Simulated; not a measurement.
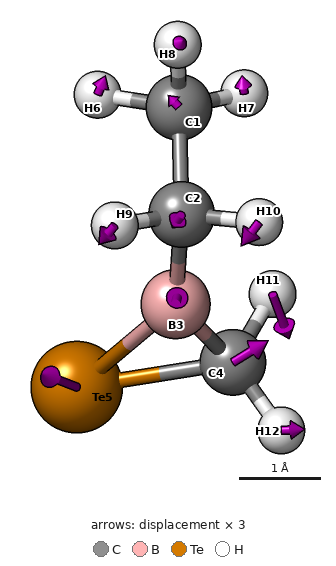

This is a relaxation of C3H7BTe (coarse preliminary run). The starting structure is drawn; purple arrows show the displacements, magnified 3 times. The two geometries are superimposed by the best rigid fit.

A ball-and-stick model, seen from a free direction.

The start comes from a force field.

Level of theory: RKS PBE-D4/def2-SVP. Set-up: force threshold 0.03 eV/Å; at most 200 steps.

> Describe the change and its energy.

Te5 moves most after the best rigid fit: 0.33 Å. By element the largest moves are Te 0.33 Å, H 0.26 Å, C 0.18 Å, B 0.17 Å. Near-neighbour distances that change, for instance: C4–Te5 2.017 → 2.276 Å, B3–Te5 2.356 → 2.141 Å, B3–C4 1.639 → 1.533 Å, C1–H6 1.184 → 1.109 Å. Among the angles between lasting bonds that change: C4–B3–Te5 57.3° → 74.5°, B3–C4–Te5 79.5° → 65.0°, B3–C4–H11 107.1° → 121.4°. The energy falls by 29.2 kcal/mol in 4 accepted moves (5 points after the start). The largest force component goes from 3.8 to 0.021 eV/Å. The line search rejected the trial step at point 4 of the run, counted from 0. Cost: 9.5 s on 4 threads of Arm Neoverse V2, on a shared host.
